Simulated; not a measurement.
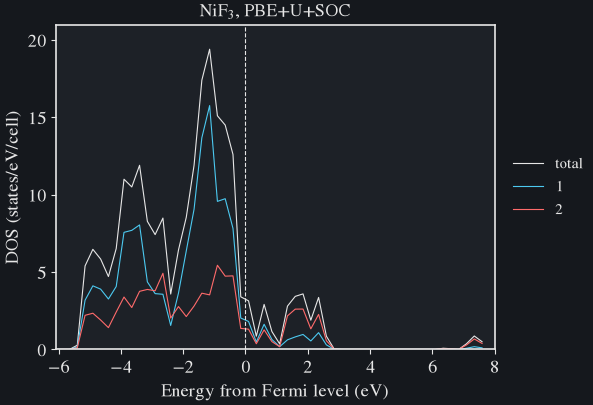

Density of states. Energies are counted from the Fermi level. The partial curves are projected on Löwdin-orthogonalised atomic shells.

The material is NiF$_{3}$, space group R-3c, 8 atoms in the cell, a structure borrowed from another compound; a = 5.06 Å, b = 5.06 Å, c = 5.50 Å, α = 62.64°, β = 62.64°, γ = 60.00°.

Method: DFT with PBE, PAW plane waves, spin-orbit coupling, Ueff = 1.77 eV on Ni d, 4×4×4 k mesh, 420 eV cutoff.

Q: The numbered curves are projections. Which is which? The candidates: F, Ni.

A: 1 is F; 2 is Ni.

Q: Metal or insulator, and how many states lie at the Fermi level?

A: It is a metal. The density of states at the Fermi level isn't well fixed here: it changes fast, and within 0.3 eV it runs from 1.3 to 8.9 per eV and cell.

The run is magnetic, with a net spin moment of 2.0 μB a cell, so time reversal doesn't pair the spinor levels. The structure was built from a prototype or by substitution, so it need not be a known phase. The atoms aren't at rest in this cell (largest force 0.5 eV/Å), so the relaxed material can differ. Some starting moments didn't survive the run. The cell is at −11 GPa in this functional.

Cost: the run behind this (8 atoms in its input) took 45 s of wall time on 4 threads (processor not recorded). The program was a development build.
